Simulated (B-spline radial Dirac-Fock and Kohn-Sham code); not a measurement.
The thorium atom, P1 (6s) edge at 50.0 eV (a computed orbital energy). The calculation used the first Born approximation on oscillator strengths in a Dirac–Hartree–Slater potential with a Latter tail, continuum alone (no white lines or fine structure) (a B-spline radial code).

A figure with this caption is to be made: «Energy-differential cross section of an inner-shell edge in electron energy loss, for the beam voltage and collection angle in the key.» What will it show?

The spectrum shows a saw-tooth edge that is largest at threshold: 400 b/eV just above threshold, 400 b/eV at most and 0.74 b/eV 300 eV higher, for 60 kV, 5 mrad. Integrated over the first 100 eV that is 6310 b.

The result:

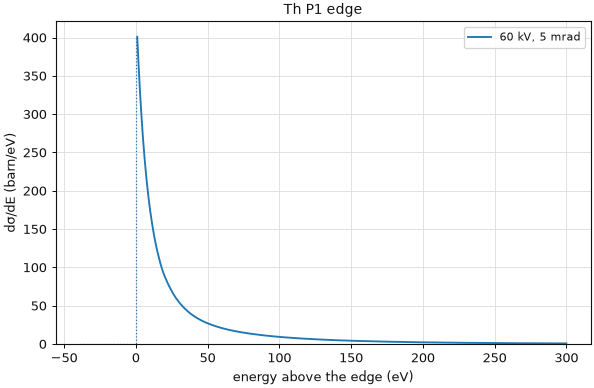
